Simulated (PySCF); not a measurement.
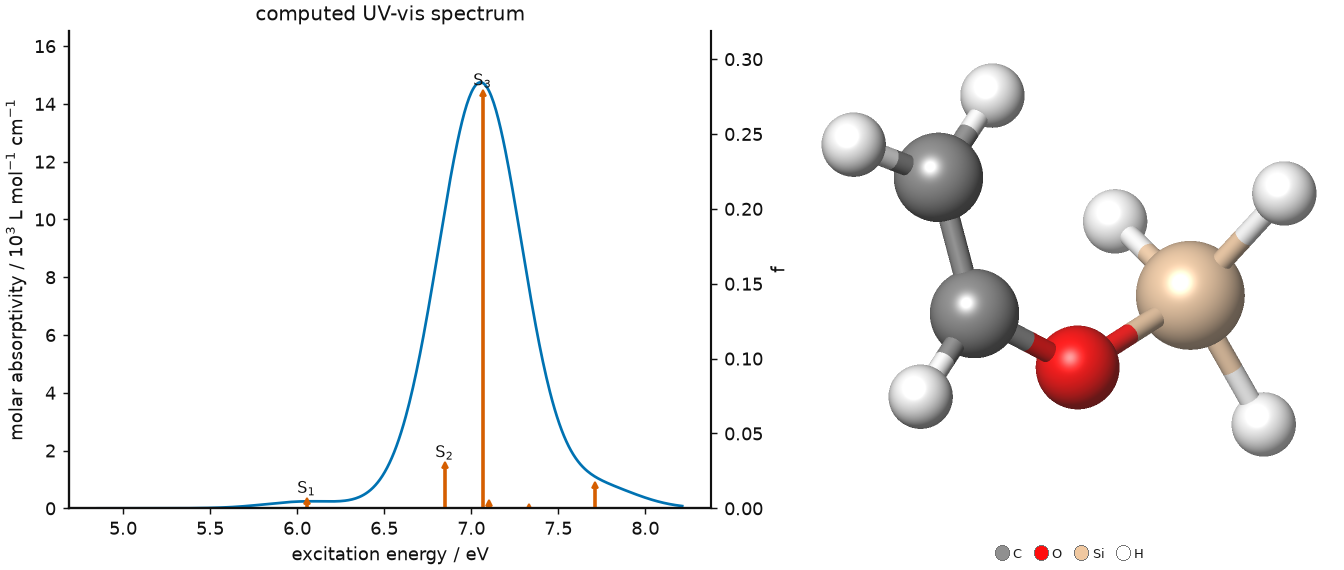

Computed absorption of C₂H₆OSi, SMILES C=CO[SiH3]. Vertical TDDFT excitations, PBE0/def2-SVPD with PySCF, at a GFN2-xTB geometry (no frequency check), gas phase. The lowest 6 singlet states are shown; each is broadened by a Gaussian of 1/e half-width 0.33 eV. Sticks give oscillator strengths (right axis).

> Does any vertical transition fall in the visible?

No singlet lies below 3.1 eV (beyond 400 nm), so at this level no vertical transition falls in the visible.

> List the transitions behind the spectrum.

| state | E (eV) | λ (nm) | f | main character |
| --- | --- | --- | --- | --- |
| S1 | 6.06 | 205 | 0.005 | HOMO → LUMO (98 %) |
| S2 | 6.85 | 181 | 0.029 | HOMO → LUMO+2 (93 %) |
| S3 | 7.07 | 175 | 0.277 | HOMO → LUMO+1 (93 %) |
| S4 | 7.10 | 175 | 0.004 | HOMO → LUMO+3 (94 %) |
| S5 | 7.33 | 169 | 0.001 | HOMO → LUMO+4 (91 %) |
| S6 | 7.71 | 161 | 0.016 | HOMO → LUMO+5 (91 %) |

Caveats: states above the negative HOMO energy depend on the basis; the tight-binding geometry is rougher than a DFT one and adds to the error; one conformer of a flexible molecule; core orbitals are frozen in the response.

Timing: the TDDFT PBE0/def2-SVPD run behind this (10 atoms in its input) took 16 s of wall time on one thread of Intel Xeon at 2.7 GHz, with a peak memory of 0.57 GiB. The host was shared with other jobs, which can slow a run.
